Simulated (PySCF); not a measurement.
| atom | x (Å) | y (Å) | z (Å) |
| --- | --- | --- | --- |
| F | -1.4793 | -0.3148 | -0.3760 |
| Si | 0.0065 | -0.0071 | -0.0074 |
| F | 0.8378 | -1.3283 | -0.0498 |
| F | 0.5960 | 1.0114 | -1.0333 |
| F | 0.0724 | 0.6034 | 1.4288 |

Geometry: PBE0-D3(BJ)/def2-TZVP.

These are results of PBE0/aug-cc-pVTZ, SCF density, gas phase in PySCF 2.14.0, not measurements.

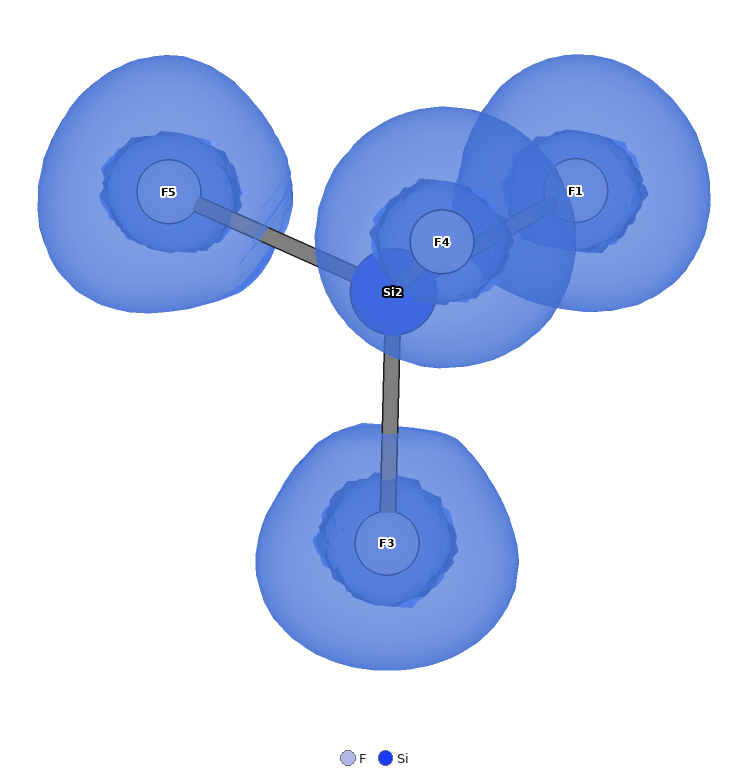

SiF4. Isosurface of the electron localisation function at 0.75 (blue), seen across its widest extent. Core shells and regions of very low density are left out.

### Where are the electrons localised?

The ELF exceeds this value in four regions wrapped around F (its lone pairs, merged into a ring or cap).

Values along some short contacts:
Si–F (1.56 Å): the ELF peaks at about 0.85 in the valence shell of F, 0.6 Å from its nucleus, and is about 0.55 at the midpoint.

Cost: the TDDFT PBE0/aug-cc-pVTZ run behind this (5 atoms in its input) took 42 s of wall time on 2 threads of AMD EPYC, with a peak memory of 0.85 GiB. The host was shared, so the time is rough.
